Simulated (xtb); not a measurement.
CH$_{7}$BSSi: energy and gradient calculation

CH$_{7}$BSSi, SMILES BSC[SiH3], computed with GFN2-xTB (xtb 6.7.1).

The geometry comes from this level: GFN2-xTB.

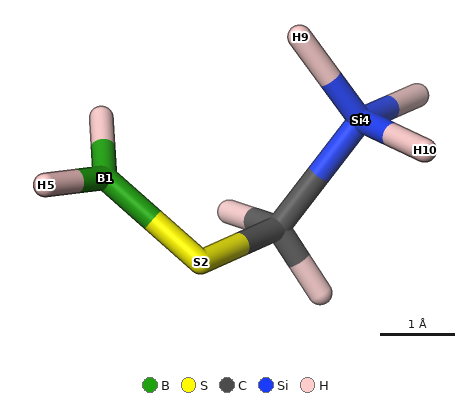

**Figure 1.** The input geometry (stick view, seen at a tilt; atoms are numbered from 1 in the order of the input).

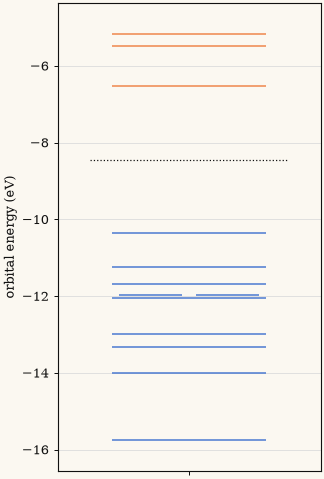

**Figure 2.** Orbital energies near the frontier; the dotted line parts filled from empty levels, and levels within 0.02 eV of each other stand side by side. Highest filled −10.37 eV, lowest empty −6.53 eV, 3.84 eV apart.

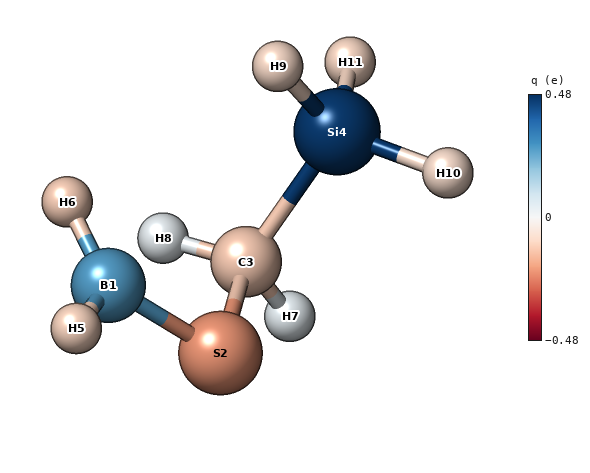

**Figure 3.** Mulliken charges, as the colour of each atom (ball-and-stick view, seen at a tilt; atoms are numbered from 1 in the order of the input). By element: B +0.26, S −0.21, C −0.12, Si +0.46 and H −0.11 to +0.04 e.

The input that produced these results follows, with the program's output.

Input (struc.xyz)
```
11

B     -0.60603     1.97150     0.67381
S      0.96900     1.25588     0.47899
C      0.65869    -0.55135     0.58587
Si     0.01894    -1.22468    -1.07697
H     -0.66457     3.13636     0.64121
H     -1.54320     1.29677     0.85068
H      1.61448    -0.99527     0.85522
H     -0.03614    -0.72069     1.40403
H     -1.21501    -0.52263    -1.43094
H      1.04548    -0.99251    -2.09027
H     -0.24162    -2.65338    -0.89163
```

Launched with:
```bash
xtb struc.xyz --json --grad --gfn 2 > struc.out 2> xtb.err
```

Output
```
* xtb version 6.7.1
   ID    Z sym.   atoms
    1    5 B      1
    2   16 S      2
    3    6 C      3
    4   14 Si     4
    5    1 H      5-11

           -------------------------------------------------
          |                Calculation Setup                |
           -------------------------------------------------

          program call               : xtb struc.xyz --json --grad --gfn 2
          coordinate file            : struc.xyz
          omp threads                :                     1

           -------------------------------------------------
          |                 G F N 2 - x T B                 |
           -------------------------------------------------

      * Hamiltonian:
        H0-scaling (s, p, d)           1.850000    2.230000    2.230000
        zeta-weighting                 0.500000
      * Dispersion:
        s8                             2.700000
        a1                             0.520000
        a2                             5.000000
        s9                             5.000000
      * Repulsion:
        kExp                           1.500000    1.000000
        rExp                           1.000000
      * Coulomb:
        alpha                          2.000000
        third order                    shell-resolved
        anisotropic                    true
        a3                             3.000000
        a5                             4.000000
        cn-shift                       1.200000
        cn-exp                         4.000000
        max-rad                        5.000000

          ...................................................
          :                      SETUP                      :
          :.................................................:
          :  # basis functions                  35          :
          :  # atomic orbitals                  33          :
          :  # shells                           17          :
          :  # electrons                        24          :
          :  max. iterations                   250          :
          :  Hamiltonian                  GFN2-xTB          :
          :  restarted?                      false          :
          :  GBSA solvation                  false          :
          :  PC potential                    false          :
          :  electronic temp.          300.0000000     K    :
          :  accuracy                    1.0000000          :
          :  -> integral cutoff          0.2500000E+02      :
          :  -> integral neglect         0.1000000E-07      :
          :  -> SCF convergence          0.1000000E-05 Eh   :
          :  -> wf. convergence          0.1000000E-03 e    :
          :  Broyden damping             0.4000000          :
          :  net charge                          0          :
          :  unpaired electrons                  0          :
          ...................................................

 iter      E             dE          RMSdq      gap      omega  full diag
   1    -11.7992116 -0.117992E+02  0.935E+00    5.19       0.0  T
   2    -11.9576115 -0.158400E+00  0.587E+00    2.94       1.0  T
   3    -11.9864686 -0.288571E-01  0.464E+00    4.68       1.0  T
   4    -12.0465296 -0.600610E-01  0.193E+00    3.92       1.0  T
   5    -12.0438114  0.271823E-02  0.121E+00    4.16       1.0  T
   6    -12.0479082 -0.409682E-02  0.303E-01    3.89       1.0  T
   7    -12.0478420  0.661393E-04  0.188E-01    3.78       1.0  T
   8    -12.0479671 -0.125005E-03  0.104E-01    3.80       1.0  T
   9    -12.0480325 -0.654401E-04  0.252E-02    3.84       1.2  T
  10    -12.0480328 -0.329554E-06  0.848E-03    3.84       3.6  T
  11    -12.0480332 -0.391097E-06  0.373E-03    3.84       8.1  T
  12    -12.0480332 -0.264068E-07  0.166E-03    3.84      18.2  T
  13    -12.0480333 -0.984954E-08  0.590E-04    3.84      51.1  T
  14    -12.0480333 -0.270018E-08  0.137E-04    3.84     220.3  T

   *** convergence criteria satisfied after 14 iterations ***

         #    Occupation            Energy/Eh            Energy/eV
      -------------------------------------------------------------
         1        2.0000           -0.7384330             -20.0938
       ...           ...                  ...                  ...
         6        2.0000           -0.4774746             -12.9927
         7        2.0000           -0.4432554             -12.0616
         8        2.0000           -0.4404582             -11.9855
         9        2.0000           -0.4398485             -11.9689
        10        2.0000           -0.4294433             -11.6857
        11        2.0000           -0.4127212             -11.2307
        12        2.0000           -0.3810355             -10.3685 (HOMO)
        13                         -0.2399985              -6.5307 (LUMO)
        14                         -0.2020123              -5.4970
        15                         -0.1899797              -5.1696
        16                         -0.1860541              -5.0628
        17                         -0.1697537              -4.6192
       ...                                ...                  ...
        33                          0.6922908              18.8382
      -------------------------------------------------------------
                  HL-Gap            0.1410370 Eh            3.8378 eV
             Fermi-level           -0.3105170 Eh           -8.4496 eV

 SCC (total)                   0 d,  0 h,  0 min,  0.010 sec
 SCC setup                      ...        0 min,  0.000 sec (  1.004%)
 Dispersion                     ...        0 min,  0.000 sec (  0.697%)
 classical contributions        ...        0 min,  0.000 sec (  0.116%)
 integral evaluation            ...        0 min,  0.001 sec ( 11.833%)
 iterations                     ...        0 min,  0.006 sec ( 60.544%)
 molecular gradient             ...        0 min,  0.002 sec ( 24.453%)
 printout                       ...        0 min,  0.000 sec (  1.190%)

         :::::::::::::::::::::::::::::::::::::::::::::::::::::
         ::                     SUMMARY                     ::
         :::::::::::::::::::::::::::::::::::::::::::::::::::::
         :: total energy             -11.929273594840 Eh    ::
         :: gradient norm              0.000416203103 Eh/a0 ::
         :: HOMO-LUMO gap              3.837811737619 eV    ::
         ::.................................................::
         :: SCC energy               -12.048026731244 Eh    ::
         :: -> isotropic ES            0.036805425716 Eh    ::
         :: -> anisotropic ES          0.002495453201 Eh    ::
         :: -> anisotropic XC          0.004104521513 Eh    ::
         :: -> dispersion             -0.007255096180 Eh    ::
         :: repulsion energy           0.118753136404 Eh    ::
         :: add. restraining           0.000000000000 Eh    ::
         :: total charge              -0.000000000000 e     ::
         :::::::::::::::::::::::::::::::::::::::::::::::::::::

           -------------------------------------------------
          |                Property Printout                |
           -------------------------------------------------

    * Orbital Energies and Occupations

         #    Occupation            Energy/Eh            Energy/eV
      -------------------------------------------------------------
         1        2.0000           -0.7384330             -20.0938
         2        2.0000           -0.7052338             -19.1904
         3        2.0000           -0.5790403             -15.7565
         4        2.0000           -0.5147201             -14.0062
         5        2.0000           -0.4899452             -13.3321
         6        2.0000           -0.4774746             -12.9927
         7        2.0000           -0.4432554             -12.0616
         8        2.0000           -0.4404582             -11.9855
         9        2.0000           -0.4398485             -11.9689
        10        2.0000           -0.4294433             -11.6857
        11        2.0000           -0.4127212             -11.2307
        12        2.0000           -0.3810355             -10.3685 (HOMO)
        13                         -0.2399985              -6.5307 (LUMO)
        14                         -0.2020123              -5.4970
        15                         -0.1899797              -5.1696
        16                         -0.1860541              -5.0628
        17                         -0.1697537              -4.6192
        18                         -0.0902159              -2.4549
        19                         -0.0852935              -2.3210
        20                         -0.0564741              -1.5367
        21                          0.0122385               0.3330
        22                          0.0157333               0.4281
        23                          0.0502327               1.3669
       ...                                ...                  ...
        33                          0.6922908              18.8382
      -------------------------------------------------------------
                  HL-Gap            0.1410370 Eh            3.8378 eV
             Fermi-level           -0.3105170 Eh           -8.4496 eV

     #   Z          covCN         q      C6AA      α(0)
     1   5          2.781     0.264    17.410     6.976
     2  16          1.958    -0.210   149.995    20.613
     3   6          3.691    -0.117    22.936     6.853
     4  14          3.718     0.456    98.182    18.972
     5   1          0.940    -0.099     5.511     3.670
     6   1          0.940    -0.112     6.007     3.832
     7   1          0.925     0.039     2.459     2.452
     8   1          0.925     0.030     2.581     2.513
     9   1          0.918    -0.084     5.038     3.510
    10   1          0.919    -0.076     4.799     3.426
    11   1          0.918    -0.091     5.254     3.585

 Mol. C6AA /au·bohr⁶  :       2081.998866
 Mol. C8AA /au·bohr⁸  :      73704.752504
 Mol. α(0) /au        :         76.402728

Wiberg/Mayer (AO) data.
largest (>0.10) Wiberg bond orders for each atom

 ---------------------------------------------------------------------------
     #   Z sym  total        # sym  WBO       # sym  WBO       # sym  WBO
 ---------------------------------------------------------------------------
     1   5      3.366 --     2      1.380     6      0.978     5      0.976
     2  16      2.400 --     1      1.380     3      0.996
     3   6      3.942 --     2      0.996     8      0.986     7      0.984
                             4      0.866
     4  14      3.586 --    10      0.903     9      0.901    11      0.896
                             3      0.866
     5   1      0.990 --     1      0.976
     6   1      0.987 --     1      0.978
     7   1      0.998 --     3      0.984
     8   1      0.999 --     3      0.986
     9   1      0.993 --     4      0.901
    10   1      0.994 --     4      0.903
    11   1      0.992 --     4      0.896
 ---------------------------------------------------------------------------

Topologies differ in total number of bonds
Writing topology from bond orders to xtbtopo.mol

molecular dipole:
                 x           y           z       tot (Debye)
 q only:       -0.162      -0.742      -0.386
   full:       -0.348      -0.666      -0.035       1.912
molecular quadrupole (traceless):
                xx          xy          yy          xz          yz          zz
 q only:       -1.058      -1.086      -0.677      -0.088       0.216       1.735
  q+dip:       -0.982      -2.153      -1.100      -0.789      -1.777       2.082
   full:       -2.049      -2.300      -1.340      -0.050      -0.861       3.390

           -------------------------------------------------
          | TOTAL ENERGY              -11.929273594840 Eh   |
          | GRADIENT NORM               0.000416203103 Eh/α |
          | HOMO-LUMO GAP               3.837811737619 eV   |
           -------------------------------------------------

------------------------------------------------------------------------
------------------------------------------------------------------------
 total:
 *  cpu-time:     0 d,  0 h,  0 min,  0.020 sec
 * ratio c/w:     1.000 speedup
 SCF:
 *  cpu-time:     0 d,  0 h,  0 min,  0.010 sec
 * ratio c/w:     1.000 speedup
```

Standard error
```
normal termination of xtb
```

Key numbers

- outcome: converged
- electrons treated: 24
- total energy: −11.929274 hartree
- dispersion energy: −0.007255 hartree
- basis functions: 35
- largest force: 0.014 eV/Å
- HOMO: −10.37 eV
- LUMO: −6.53 eV
- dipole moment: 1.91 D
- hardware: 1 thread of Arm Neoverse N1, 98 GiB of memory available, shared host
- peak memory: 0.072 GiB
